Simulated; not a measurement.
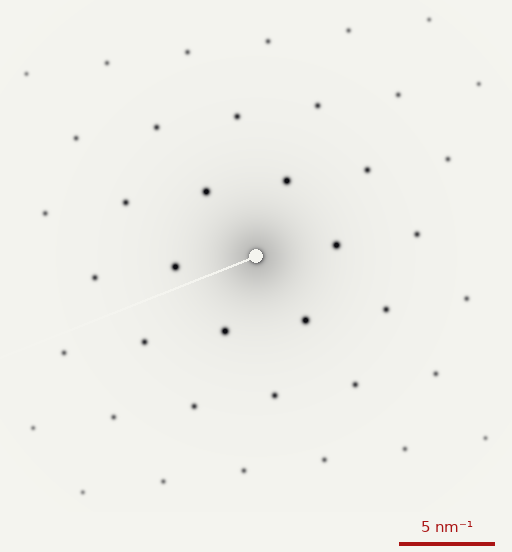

Computed electron diffraction pattern, 80 kV, single scattering only, B = 0.5 Å².

It belongs to AcAs, space group Fm-3m (No. 225), a = 6.60 Å. Structure: the input geometry of an electronic-structure calculation (not necessarily at equilibrium); the starting structure was generated, so it need not be a known form of this composition.

```cif
data_structure
_symmetry_space_group_name_H-M 'Fm-3m'
_symmetry_Int_Tables_number 225
_cell_length_a 6.6004
_cell_length_b 6.6004
_cell_length_c 6.6004
_cell_angle_alpha 90.000
_cell_angle_beta 90.000
_cell_angle_gamma 90.000
_cell_volume 287.55
loop_
_atom_site_label
_atom_site_type_symbol
_atom_site_symmetry_multiplicity
_atom_site_Wyckoff_symbol
_atom_site_fract_x
_atom_site_fract_y
_atom_site_fract_z
_atom_site_occupancy
Ac1 Ac 4 b 0.50000 0.00000 0.00000 1
As1 As 4 a 0.00000 0.00000 0.00000 1
```

Determine the zone axis from the geometry of the pattern.

Answer. The spots form a hexagonal net with both shortest vectors at d = 2.33 Å, 60.0° apart. They index as -2 2 0 and -2 0 2, so the zone axis is [111] (or an equivalent direction of <111>).

Which reflections of this zone are missing, and why?

Answer. The lattice centring (F) removes all reflections that break h + k = 2n, h + l = 2n.

List the strongest reflections.

Answer. Strongest reflections with d > 0.80 Å, one of each family (|F|² from tabulated Gaussian fits of the electron scattering factors, times a small damping for the curvature of the Ewald sphere):

| hkl | d (Å) | I (strongest = 100) |
| --- | --- | --- |
| 2 0 -2 | 2.334 | 100 |
| 4 -2 -2 | 1.347 | 30 |
| 4 0 -4 | 1.167 | 20 |
| 6 -2 -4 | 0.882 | 9 |

The PBE single point behind this (2 atoms in its input) needed 5.1 s on 2 threads (processor not recorded). The program was a development build.
